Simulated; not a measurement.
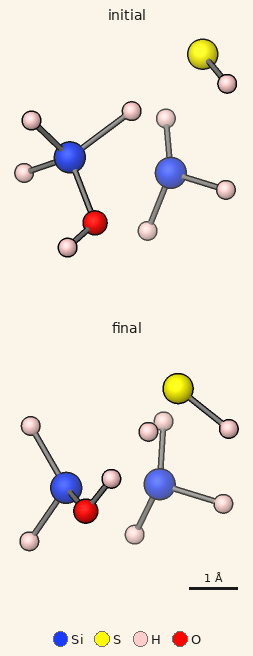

The structure of Si2H8SO before (top) and after (bottom) a constrained relaxation, at one scale.

The picture is a ball-and-stick view, seen from a free direction.

The reaction that was planned forms Si1–Si7, S2–H6 and breaks Si1–S2, H6–Si7 (atoms numbered from 1 in input order).

All numbers below come from RKS PBE0-D4/def2-SVP.

The input:
```yaml
crystal:
  periodic: [false, false, false]
  atoms:
    - {symbol: Si, position_ang: [0.674200, -0.450800, -1.029700]}
    - {symbol: S, position_ang: [1.188500, 0.502000, 2.311200]}
    - {symbol: H, position_ang: [0.179000, -1.714300, -1.581200]}
    - {symbol: H, position_ang: [2.084500, -0.422400, -1.435400]}
    - {symbol: O, position_ang: [-0.108900, 0.801900, -1.718800]}
    - {symbol: H, position_ang: [0.873100, -0.013800, 0.509800]}
    - {symbol: Si, position_ang: [-1.283000, -0.350400, 0.806200]}
    - {symbol: H, position_ang: [1.157100, 1.781800, 1.964200]}
    - {symbol: H, position_ang: [0.052300, 1.044800, -2.627800]}
    - {symbol: H, position_ang: [-1.505400, 1.035900, 1.160900]}
    - {symbol: H, position_ang: [-0.930800, -1.421500, 1.713800]}
    - {symbol: H, position_ang: [-2.380500, -0.793300, -0.073300]}
basis:
  gaussian: {orbitals: def2-SVP}
hamiltonian: {xc: pbe0, dispersion: d4}
relax: {f_tol: 0.04, max_steps: 150, escape_saddle: false, constraints: [{distance: [0, 6]}, {distance: [1, 5]}, {distance: [0, 1]}, {distance: [5, 6]}]}
```

Run as
```bash
dft run in.yaml --threads 4 --pin off --events-out ev --progress --plain --max-ram 9574MiB
```

Describe what moved and what it gained.

H9 moves most after the best rigid fit: 2.01 Å. Largest moves by element: H 2.01 Å, S 1.62 Å, O 0.84 Å, Si 0.45 Å. Near-neighbour distances that change, for instance: S2–Si7 3.017 → 4.005 Å, Si1–H6 1.613 → 2.078 Å, Si7–H10 1.448 → 1.492 Å, S2–H8 1.326 → 1.353 Å. Bond angles that change, for instance: H10–Si7–H11 126.3° → 111.3°, Si1–O5–H9 121.1° → 111.7°, H3–Si1–H4 103.7° → 111.5°. Among other motions, groups turn about Si1–O5 by about 105°. Over 20 accepted moves (21 points after the start) the energy falls by 26.5 kcal/mol. The largest force component left free by the constraints goes from 1.3 to 0.03 eV/Å. The line search rejected the trial step at point 19 of the run, counted from 0.

Time and hardware: a run of the PBE0-D4/def2-SVP calculation behind this (12 atoms in its input) took 49 s of wall time on 4 threads of Intel Xeon Platinum 8259CL. The host was shared with other jobs. The program was a development build.
